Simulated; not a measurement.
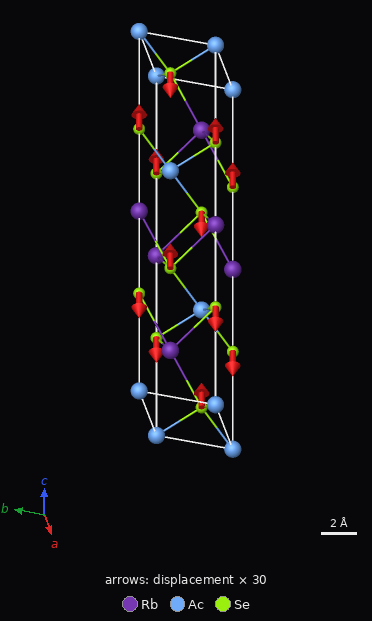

A relaxation of a crystal of RbAcSe2 (built on the NaFeO2 type) (coarse preliminary run). The starting structure is drawn; red arrows show the displacements (the part carried along by the change of the cell is left out), magnified 30 times.

A ball-and-stick model of the conventional cell (3 times the calculation's cell), seen from a free direction. Lengths and directions refer to the drawn axes.

Case: volume 40.277 Å^3/atom.

Theory: DFT LDA, scalar-relativistic, plane waves, PAW.

The input:
```yaml
crystal:
  lattice:
    - [2.3373143218, 1.3494490529, 8.513279441]
    - [-2.3373143218, 1.3494490529, 8.513279441]
    - [0.0, -2.6988981058, 8.513279441]
  atoms:
    - { symbol: Rb, position: [0.5, 0.5, 0.5] }
    - { symbol: Ac, position: [0.0, 0.0, 0.0] }
    - { symbol: Se, position: [0.2712121483, 0.2712121483, 0.2712121483] }
    - { symbol: Se, position: [0.7287878517, 0.7287878517, 0.7287878517] }
basis:
  ecutwfc: 600
  ecutrho_ratio: 5
kpoints:
  mp_grid: { grid: [4, 4, 4] }
hamiltonian:
  xc: lda
scf:
  occupations: { method: gaussian, width: 0.05 }
output:
  forces: true
  stress: true
  eigenvalues: true
relax:
  f_tol: 0.04
  max_steps: 40
  cell: { stress_tol: 0.4, fix: [volume] }
```

Launched with:
```bash
dft run input.yaml --threads 4 --pin off --max-ram 4096MiB --backend cpu --events-out ev --progress --plain --runs-dir out
```

**Which element moves most?**

Selenium: up to 0.059 Å, against 0.000 Å for actinium.

**What happened in the run?**

The energy falls by 18.1 meV per cell of the calculation in 1 accepted move (2 points after the start). Largest force component: 0.24 eV/Å at the start, 0.018 eV/Å at the end. Pressure: −3.26 GPa at the start and −3.89 GPa at the end. At 1 point the geometry stayed and the basis and grid were re-selected for the new cell (energy shift of less than 0.05 meV per cell of the calculation at most each time). The largest moves relative to the cell, 0.059 Å, are those of Se3 and Se4. Se3 goes along −c. Ac and Rb stay in place. The drawn cell changes at constant volume: a = b 4.675 → 4.694 Å (+0.4 %), c 25.540 → 25.328 Å (−0.8 %). Among the contacts that change: Rb1–Se3 3.796 → 3.748 Å, Ac2–Se3 3.131 → 3.164 Å. The space group stays R-3m (No. 166). The run took 18 s on 4 threads of Arm Neoverse N1, on a shared host, peak memory 0.88 GiB.
